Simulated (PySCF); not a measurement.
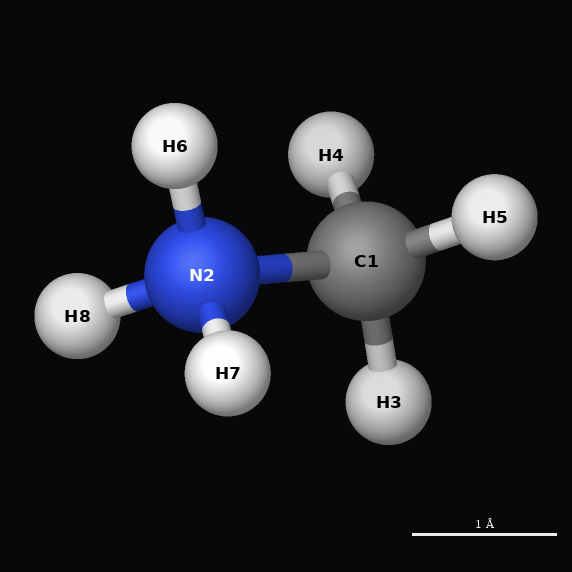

Numbered structure. The species has charge +1 and is a spin singlet. Computed geometry: PBE0-D3(BJ)/def2-SVP optimisation. No frequency run is at hand to confirm it as a minimum.

Give the bond lengths.

```
 bond  length (Å)   order
C1–N2       1.492  single
C1–H3       1.096  single
C1–H4       1.096  single
C1–H5       1.096  single
N2–H6       1.029  single
N2–H7       1.029  single
N2–H8       1.029  single
```

Run time: the PBE0-D3(BJ)/def2-SVP geometry optimisation behind this (8 atoms in its input) took 6.7 s of wall time on one thread of Intel Xeon Platinum 8488C, with a peak memory of 0.29 GiB. The host was shared with other jobs.
